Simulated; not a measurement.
# Te on Mg(0001), fcc start, 2x2 cell: photoemission fingerprints

What would XPS and UPS show for Te on Mg(0001), fcc start, 2x2 cell?

Main program and level: unnamed code; DFT, PBE, plane-wave PAW, default files, scalar-relativistic, in the first sound run; inputs show where later runs differ.

## Step 1: Starting point

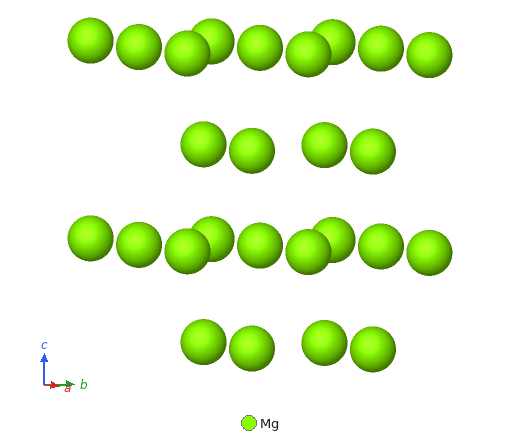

The starting structure, seen from the side, with the c axis up (magnesium green). 2×2×1 cells are drawn. Some periodic images of atoms are drawn too.

The cell holds 4 atoms: 4 Mg. Cell: a = 3.190 Å, b = 3.190 Å, c = 22.785 Å, α = 90.0°, β = 90.0°, γ = 60.0°. It derives from Mg. Vacuum lies along c.

Structure file:

```cif
data_structure
_symmetry_space_group_name_H-M 'P 1'
_symmetry_Int_Tables_number 1
_cell_length_a 3.1900
_cell_length_b 3.1900
_cell_length_c 22.7850
_cell_angle_alpha 90.000
_cell_angle_beta 90.000
_cell_angle_gamma 60.000
_cell_volume 200.80
loop_
_atom_site_label
_atom_site_type_symbol
_atom_site_fract_x
_atom_site_fract_y
_atom_site_fract_z
_atom_site_occupancy
Mg1 Mg 0.00000 0.00000 0.67084 1
Mg2 Mg 0.66667 0.66667 0.55695 1
Mg3 Mg 0.00000 0.00000 0.44305 1
Mg4 Mg 0.66667 0.66667 0.32916 1
```

## Step 2: The clean face

The clean face is the reference for what the added atoms change.

The input, input.yaml:

```yaml
crystal:
  lattice:
    - [3.19, 0.0, 0.0]
    - [1.595, 2.7626210381, 0.0]
    - [0.0, 0.0, 22.785]
  atoms:
    - { symbol: Mg, position: [0.0, 0.0, 0.670836076] }
    - { symbol: Mg, position: [0.666666667, 0.666666667, 0.556945359] }
    - { symbol: Mg, position: [0.0, 0.0, 0.443054641] }
    - { symbol: Mg, position: [0.666666667, 0.666666667, 0.329163924] }
kpoints:
  mp_grid: { grid: [18, 18, 1] }
scf:
  occupations: { method: fermi_dirac, width: 0.05 }
  n_extra_bands: 12
hamiltonian:
  xc: pbe
  pseudopotentials: { kind: paw }
output:
  forces: true
  write_potential: true
  volumetric_format: []
  dos:
    projected: true
    de: 0.05
    e_range: [-30, 12]
    method: { smearing: { sigma: 0.1, scheme: gaussian } }
efield:
  axis: 3
  dipole_correction: true
relax:
  f_tol: 0.03
  max_steps: 50
  constraints: [{ sites: [2, 3] }]
```

Command:

```bash
dft run input.yaml --threads 8 --pin off --max-ram 20480MiB --backend cpu --events-out ev --progress --plain --runs-dir out
```

Numbers of over 12 decimals in the logs are rounded to 6 here.

Output:

```text
scf.n_extra_bands = 12 over 20 filled bands (N_el = 40.0): the run solves 32 bands
Engine: dft, x86_64-unknown-linux-gnu
Pseudopotentials: kind: paw
Pseudopotential: Mg, paw, valence charge 10, recommended cutoff 420 eV (normal), Mg.paw
Functional definition: PBE
  parameter kappa = 0.804
  parameter beta = 0.066725
  exchange = pbe_x(kappa = kappa, mu = beta*pi^2/3)
  correlation = pbe_c(beta = beta)
Crystal: 4 atoms, lattice volume = 200.799 Å³
Basis set: ecut = 420 eV, 3977 PW (Γ), exchange–correlation on 48×48×320 points (8 copies of the dense FFT grid, shifted against one another)
Bands: 32, of which v1, the nominal top of the filled ones, is band 20 counted from 1 (19 counted from 0)
Symmetry: 6 space group operations
k-points: 37 of 324 (time reversal used)
Non-local potential: Mg, projectors of the file, l = 0: 3, l = 1: 2, l = 2: 1
PAW form: soft (Blöchl's): semilocal exchange-correlation on the pseudo side does not see the compensation charge
PAW one-centre angular grid: Mg, 110 points (default); XC on 64 Gauss nodes
Initial density: superposition of atomic densities (neutral atoms: chi_scale 0, normalization atom), corrected by the library's trained network
Initial wavefunctions: pseudopotential atomic-orbital guess
Functional: x = pbe(κ = 0.804, μ = 0.219515), c = pbe(β = 0.066725)
SCF iter   1: F=—  HF=-7694.609255 eV  |F-HF|=—  |Δ(HF+E_count)|=         —  Δρ=7.13e-4  dr2=4.73e-3  ethr=1.77e-3  p=0.000 e·Å  D=6.90e-14 V/Å  ΔV_dip=-0.00 eV  dr2_dipole=4.46e-8  V_vac-E_F(+/−)=3.83/3.83 eV  ⟨swp⟩=6.4  Hψ=6165  notcnv=0  defer=62
efield: sawtooth ramp at fractional position 0.9500 (placed from the atoms, in the widest stretch of the axis that holds none; the zero of the levels goes with the place), width 0.1000; the density the first Hamiltonian is built on has a dipole p = 0.000 e·Å; the dipole correction subtracts the counter field D = 6.90e-14 V/Å, which shifts the + side's vacuum level by -0.00 eV against the − side's; the planar-averaged density in the ramp window peaks in size at 5.0e-5 e/Å³
preconditioner: auto → LDOS  [metal: Δε(μ)=0.086 eV  Ē_g=7.186 eV  σ=0.050 eV  W_gap=0.35  n_scr=14 (ndim 8)  ℏωp=7.4 eV  f_vac=0.481  D(μ)=1.95/eV (n_scr^D=8)  β→1.0]
SCF iter   2: F=—  HF=-7694.609484 eV  |F-HF|=—  |Δ(HF+E_count)|=   2.28e-4  Δρ=2.75e-4  dr2=3.71e-4  ethr=1.18e-5  p=-0.000 e·Å  D=-3.93e-6 V/Å  ΔV_dip=0.00 eV  dr2_dipole=2.85e-8  V_vac-E_F(+/−)=3.79/3.79 eV  ⟨swp⟩=2.0  Hψ=1850  notcnv=0  defer=164
SCF iter   3: F=—  HF=-7694.609467 eV  |F-HF|=—  |Δ(HF+E_count)|=   1.61e-5  Δρ=1.05e-4  dr2=5.28e-5  ethr=9.26e-7  p=0.000 e·Å  D=2.17e-7 V/Å  ΔV_dip=-0.00 eV  dr2_dipole=3.44e-9  V_vac-E_F(+/−)=3.77/3.77 eV  ⟨swp⟩=3.0  Hψ=1891  notcnv=0  defer=164
iter 4 did not close the SCF: its close was put off for the readings that it lacked (scf_convergence_deferred on its scf_iter line)
SCF iter   4: F=-7694.609465 eV  HF=-7694.609464 eV  |F-HF|=4.17e-7  |Δ(HF+E_count)|=   3.18e-6  Δρ=1.62e-5  dr2=1.03e-6  ethr=1.32e-7  p=0.000 e·Å  D=8.16e-7 V/Å  ΔV_dip=-0.00 eV  dr2_dipole=2.41e-10  V_vac-E_F(+/−)=3.76/3.76 eV  ⟨swp⟩=3.0  Hψ=1864  notcnv=0  defer=164
iter 5 did not close the SCF: its close was put off for the readings that it lacked (scf_convergence_deferred on its scf_iter line)
SCF iter   5: F=-7694.609465 eV  HF=-7694.609465 eV  |F-HF|=2.46e-8  |Δ(HF+E_count)|=   7.01e-7  Δρ=4.33e-6  dr2=6.75e-8  ethr=2.57e-9  p=0.000 e·Å  D=1.81e-7 V/Å  ΔV_dip=-0.00 eV  dr2_dipole=3.66e-12  V_vac-E_F(+/−)=3.76/3.76 eV  ⟨swp⟩=2.1  Hψ=1616  notcnv=0  defer=164
SCF iter   6: F=-7694.609465 eV  HF=-7694.609465 eV  |F-HF|=2.18e-9  |Δ(HF+E_count)|=  1.46e-11  Δρ=1.92e-6  dr2=4.50e-9  ethr=1.69e-10  p=-0.000 e·Å  D=-4.88e-9 V/Å  ΔV_dip=0.00 eV  dr2_dipole=1.84e-12  V_vac-E_F(+/−)=3.76/3.76 eV  ⟨swp⟩=11.4  Hψ=7278  notcnv=0
SCF 1 converged in 6 iterations: F = -7694.609465 eV  dr2 = 4.50e-9
  greatest PAW one-centre occupation: 1.000 electrons in one spin orbital (limit 2), on the Mg atom at site 1 (counted from 0), in its partial waves of l = 0
relax step   1: F+E_penalty+E_count = -7694.60946500 eV  Δ(F+E_penalty+E_count) = +0.000e0 eV  max|allowed force component| = 4.974e-2 eV/Å  Δτ_max = 0.0000 Å  (6 SCF iters, dr2 threshold 2.25e-5 eV, accepted)
Initial density: handed on by an earlier stage of this run
Initial wavefunctions: those handed on with the density
iter 1 solved again at ethr=6.86e-6 eV; its pass at ethr=3.10e-3 eV (dr2=2.74e-3 eV) is discarded
SCF iter   1: F=—  HF=-7694.610400 eV  |F-HF|=—  |Δ(HF+E_count)|=         —  Δρ=2.56e-4  dr2=9.58e-4  ethr=6.86e-6  p=0.000 e·Å  D=2.41e-7 V/Å  ΔV_dip=-0.00 eV  dr2_dipole=1.75e-5  V_vac-E_F(+/−)=3.76/3.76 eV  ⟨swp⟩=2.4  Hψ=3967  notcnv=0  defer=173
efield: sawtooth ramp at fractional position 0.9500 (handed on by an earlier solve), width 0.1000; the density the first Hamiltonian is built on has a dipole p = 0.000 e·Å; the dipole correction subtracts the counter field D = 2.41e-7 V/Å, which shifts the + side's vacuum level by -0.00 eV against the − side's; the planar-averaged density in the ramp window peaks in size at 6.9e-6 e/Å³
preconditioner: auto → LDOS  [metal: Δε(μ)=0.022 eV  Ē_g=7.142 eV  σ=0.050 eV  W_gap=0.11  n_scr=14 (ndim 8)  ℏωp=7.4 eV  f_vac=0.478  D(μ)=2.05/eV (n_scr^D=8)  β→1.0]
SCF iter   2: F=—  HF=-7694.610328 eV  |F-HF|=—  |Δ(HF+E_count)|=   7.19e-5  Δρ=9.33e-5  dr2=1.14e-4  ethr=2.39e-6  p=-0.000 e·Å  D=-1.39e-4 V/Å  ΔV_dip=0.00 eV  dr2_dipole=2.04e-5  V_vac-E_F(+/−)=3.76/3.76 eV  ⟨swp⟩=1.8  Hψ=1146  notcnv=0  defer=173
SCF iter   3: F=—  HF=-7694.610326 eV  |F-HF|=—  |Δ(HF+E_count)|=   1.29e-6  Δρ=2.59e-5  dr2=5.73e-6  ethr=2.86e-7  p=0.000 e·Å  D=5.43e-5 V/Å  ΔV_dip=-0.00 eV  dr2_dipole=2.22e-8  V_vac-E_F(+/−)=3.76/3.76 eV  ⟨swp⟩=2.0  Hψ=1203  notcnv=0  defer=173
SCF iter   4: F=—  HF=-7694.610326 eV  |F-HF|=—  |Δ(HF+E_count)|=   7.34e-7  Δρ=5.63e-6  dr2=2.49e-7  ethr=1.43e-8  p=0.000 e·Å  D=1.01e-4 V/Å  ΔV_dip=-0.00 eV  dr2_dipole=2.31e-9  V_vac-E_F(+/−)=3.76/3.76 eV  ⟨swp⟩=2.0  Hψ=1154  notcnv=0  defer=173
SCF iter   5: F=-7694.610326 eV  HF=-7694.610326 eV  |F-HF|=3.84e-9  |Δ(HF+E_count)|=   4.16e-8  Δρ=1.44e-6  dr2=7.44e-9  ethr=2.50e-10  p=0.000 e·Å  D=1.30e-4 V/Å  ΔV_dip=-0.00 eV  dr2_dipole=9.52e-10  V_vac-E_F(+/−)=3.76/3.76 eV  ⟨swp⟩=13.9  Hψ=7284  notcnv=0
SCF 2 converged in 5 iterations: F = -7694.610326 eV  dr2 = 7.44e-9
  greatest PAW one-centre occupation: 1.000 electrons in one spin orbital (limit 2), on the Mg atom at site 2 (counted from 0), in its partial waves of l = 0
relax step   2: F+E_penalty+E_count = -7694.61032568 eV  Δ(F+E_penalty+E_count) = -8.607e-4 eV  max|allowed force component| = 1.373e-2 eV/Å  Δτ_max = 0.0300 Å  (5 SCF iters, accepted)
NSCF: frozen V_eff on 37 k-points
the band table was solved once a step of the walk had ended and its energy, with any forces and stress, was formed, with the checks that follow a solve (6765 applications of the Hamiltonian). They found nothing against the state; the energy, forces and stress were not computed again (output.eigenvalues in the input reference)
WARN: The output density's exchange-correlation potential varies sharply where the density is thin. Do not read a vacuum level from v_tot or v_xc, or from such a field of the output density. On a cell that repeats whose density bears no net charge and no dipole along the vacuum's axis use v_es (v_loc + v_h of the components); under efield.dipole_correction with no amplitude use v_es + v_field, which holds any externa [...]
SCF converged after 5 iterations
Free energy (F): -7694.610326 eV
Harris-Foulkes:  -7694.610326 eV  (|F-HF|=3.84e-9)
Internal energy: -7694.593863 eV  (E = F + TS)
E sigma→0 (E₀):  -7694.602094 eV
Entropy (-TS):   -0.016463 eV (-4.116 meV/atom)
Fermi energy:    0.592899 eV
Dipole field:    D = 0.000171 V/Å  (p = 0.000190 e·Å, saw-weighted, corrected)
Work function:   Φ+ = 3.7569 eV   Φ− = 3.7608 eV
Levels:          The Fermi level and band energies are counted from a zero that moves with the ramp; work functions are not
--- Per-component energies (eV) ---
  E_band       = -1631.482527
  E_kinetic    = 297.877345
  E_local      = -25631.497495  (includes V_loc(G=0)·N_el)
  E_nonlocal   = 383.031332
  E_hartree    = 11788.987692
  E_xc         = -112.358809
  E_vxc        = -144.879235  (∫ρ·V_xc dr)
  E_paw        = -1170.506755  (= ΣΔE_a)
  E_vpaw       = -113.982694  (= ΣTr[D̂ρ^β])
  E_aug_tail   = -0.000014  (compensation charges beyond the density's cutoff)
  E_efield     = 0.000000  (sawtooth field / dipole correction)
  E_vefield    = -0.000057  (∫n·V_field dr)
  E_ewald      = 6749.872841
  E_smearing   = -0.016463  (= −TS)
  E_closure    = -0.000000  (closes the sum)
  Σ components = -7694.610326   (vs F -7694.610326, Δ=0.00e0)
--- Forces (eV/Å), atoms counted from 1 ---
  atom   1  Mg     0.00000000    -0.00000000     0.01373064
  atom   2  Mg    -0.00000000     0.00000000    -0.01101542
  atom   3  Mg     0.00000000    -0.00000000     0.04485267
  atom   4  Mg    -0.00000000     0.00000000    -0.04757126
  max |Σ_I F_I| component: 3.38e-6 eV/Å
--- Band table (eV; the first three rows and the last of 37) ---
  k-point 0: bands = [... 16 lower, -6.0067, -5.2160, -3.9274, -2.1723, -0.4125, 1.7848, 3.3578, 4.3668, ... 8 higher]
  k-point 1: bands = [... 16 lower, -5.9456, -5.1553, -3.8673, -2.1125, -0.3558, 1.8422, 3.4164, 4.4257, ... 8 higher]
  k-point 2: bands = [... 16 lower, -5.7626, -4.9735, -3.6872, -1.9334, -0.1855, 2.0136, 3.5914, 4.6018, ... 8 higher]
  k-point 36: bands = [... 16 lower, 0.2973, 0.3234, 0.3321, 1.0002, 1.0056, 1.0143, 2.1722, 2.8225, ... 8 higher]
--- Relaxed structure (2 steps of the walk, 2 accepted, 0 SCFs on fresh bases) ---
  F+E_penalty+E_count = -7694.61032568 eV   max|allowed force component| = 1.373e-2 eV/Å
  atoms:
    - { symbol: Mg, position: [0, 0.0, 0.672154] }
    - { symbol: Mg, position: [0.666667, 0.666667, 0.557087] }
    - { symbol: Mg, position: [0.0, 0.0, 0.443054641] }
    - { symbol: Mg, position: [0.666667, 0.666667, 0.329163924] }
```

The job ended after 2 s (8 threads of AMD EPYC 9B45 (Zen 5), shared host; peak memory 0.76 GiB).

Relaxation path:

```tsv
step	energy less that of the first step (eV)	largest force component (eV/Å)
1	0.0000	0.0497
2	-0.0009	0.0137
```

The run keeps the 6 symmetry operations that it works with, so distortions that break them were not tested.

The atoms that moved most (Å):

```tsv
atom	dx	dy	dz	length
Mg1	0.000	0.000	0.030	0.030
```

Numbers from this step:

```
free energy                                    : -7694.6103 eV
energy at zero smearing                        : -7694.6021 eV
smearing term TS                               : 0.01646 eV
Fermi energy                                   : 0.5929 eV
symmetry operations                            : 6
zero of energy                                 : Fermi level
share of occupied states in no projected shell : 0.2667 of the occupied states in the window
DOS at the Fermi level                         : 2.031 states/eV/cell
work function, upper face                      : 3.757 eV
work function, lower face                      : 3.760 eV
```

The DOS has structure finer than the step of the table below, so its rows give means over 1 eV, whole bins alone (the curve runs from -8.32 to 6.17 eV). Peaks (eV: height): total 2.3: 3.33, 2.7: 3.45, 3.4: 3.25, 4.2: 5.11, 4.5: 4.22, 4.8: 3.36, 5.4: 4.76; Mg 3s -4.3: 1.24, -3.6: 1.46, -2.8: 1.64, -2.0: 1.58, -1.6: 1.38, -1.2: 1.35, 0.9: 0.983; Mg 3p* 2.7: 3.15, 3.4: 2.97, 4.2: 4.78, 4.5: 4.08, 4.8: 3.26, 5.4: 4.57, 6.0: 4.23.

* holds the states left over by the projection beside any projected weight of its own. The DOS by E, zero at the Fermi level; means over each step; values in states/eV/cell:

```tsv
E (eV)	total	Mg 3s	Mg 3p*
-7	0.0391	0.0389	1.5e-4
-6	0.472	0.468	0.00373
-5	0.767	0.753	0.0142
-4	1.15	1.09	0.0551
-3	1.22	1.09	0.124
-2	1.55	1.23	0.317
-1	1.82	0.902	0.921
0	1.81	0.533	1.28
1	2.06	0.587	1.48
2	2.38	0.378	2.00
3	2.56	0.230	2.33
4	3.32	0.212	3.10
5	3.25	0.107	3.14
```

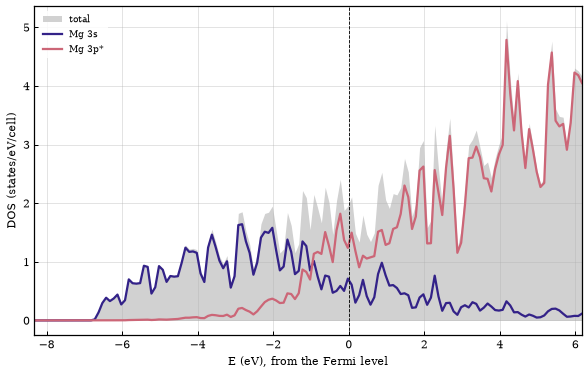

DOS, plotted against E.

The planar mean, electrostatic potential oscillates, so the rows of the table below give means over windows of 1 Å about each position, cut where the curve ends. Its maxima inside the range that stand out by 2 % of the span (Å: eV): 8.8: 0.937, 11.4: 0.989, 14.0: 1.01. Its minima: 7.5: -11.8, 10.1: -11.8, 12.7: -11.8, 15.4: -11.8.

From the Fermi level. Table of planar mean, electrostatic potential by z; means over each step:

```tsv
z (Å)	planar mean, electrostatic potential (eV)
0	3.76
1	3.76
2	3.76
3	3.76
4	3.74
5	3.58
6	2.24
7	-5.64
8	-5.54
9	-0.170
10	-8.98
11	-1.23
12	-3.26
13	-7.61
14	0.309
15	-7.57
16	-3.40
17	2.72
18	3.64
19	3.75
20	3.76
21	3.76
22	3.76
```

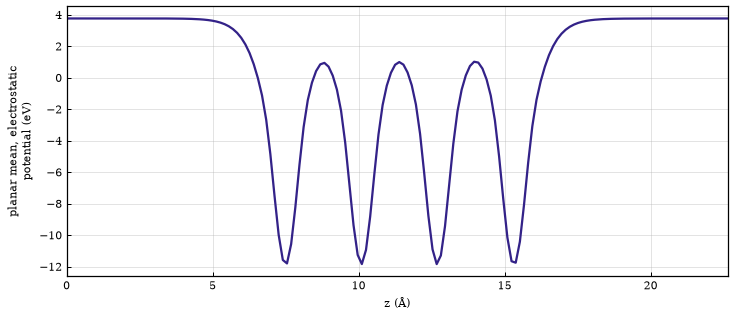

Planar mean, electrostatic potential, plotted against z.

The spectra weight each projected shell by its atomic cross section (Dirac–Hartree–Slater) and angular factor, for unpolarised light with the analyser at 54.7° from the beam. Broadening, on top of any smearing of the DOS itself: a Gaussian of 0.45 eV and a Lorentzian of 0.1 eV plus 0.05 times the binding energy (full widths), Fermi edge at 20 K. Each atom is damped by exp[−depth/(λ cos θ)], θ = 30° from the normal, λ from the universal curve. Curves are cut 10 eV under the photon energy, above any shell that the free atom's threshold puts out of reach, or at the lower edge of the window: 8.3 eV at 21.2 eV, 8.3 eV at 100 eV, 8.3 eV at 250 eV, 8.3 eV at 1486.7 eV and 8.3 eV at 9251.7 eV. Dipole terms alone, which is rough above 3 keV; no background, satellites or final-state effects.

Share of each shell in the spectrum's area (%), by photon energy:

```tsv
shell	21.2 eV	100 eV	250 eV	1486.7 eV	9251.7 eV
Mg 3s	89.7	83.3	89.2	97.5	99.6
Mg 3p*	10.3	16.7	10.8	2.5	0.4
```

At the Fermi level the DOS is 2.03 states/eV a cell.

(Continued in part 2 of 4.)

[Logs are printed without paths, hosts, clocks, repeated set-up lines and the standing remarks that a program may print on its own settings, such as how far it seeks lower states.]

[Hosts, paths, dates, database ids (printed as entryN), source tags and the programs' standing remarks are cut or masked in the printed files.]

[Maps of the electrostatic potential energy from the program leave out the sawtooth potential of an applied field or a dipole correction, so their vacuum need not be flat; work functions include it.]
